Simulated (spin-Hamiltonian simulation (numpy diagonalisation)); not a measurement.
# Zeeman diagram of an arsenic-centred radical

Levels of a spin Hamiltonian for an arsenic-centred radical with the field along z. Spin S = 1/2; g = 2.0113; A⊥(⁷⁵As) = 2266 MHz and A∥(⁷⁵As) = 2353 MHz.

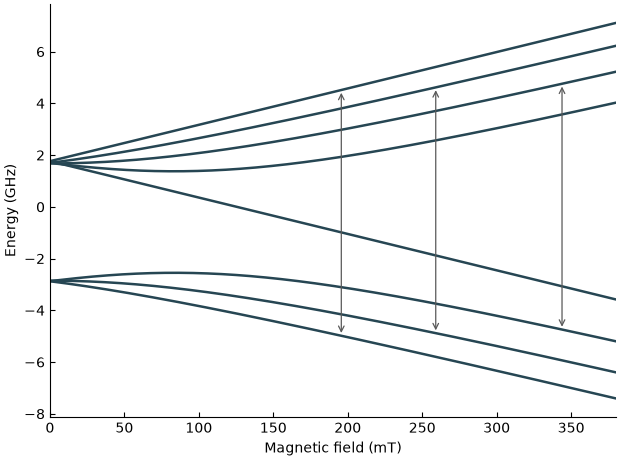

The diagram has 8 levels: 2S + 1 = 2 for the electron spin times 2I + 1 = 4 for the ⁷⁵As nucleus. At zero field they fall into five groups between 0 and 4640 MHz above the lowest. The splitting comes from the hyperfine coupling alone. Arrows mark the allowed transitions at 9.5 GHz: 195.7 mT, 259.1 mT and 343.9 mT. Towards strong fields the slopes approach ±g μ_B/2h = ±14.1 GHz/T.

Unless a measurement is named, the values are calculated.
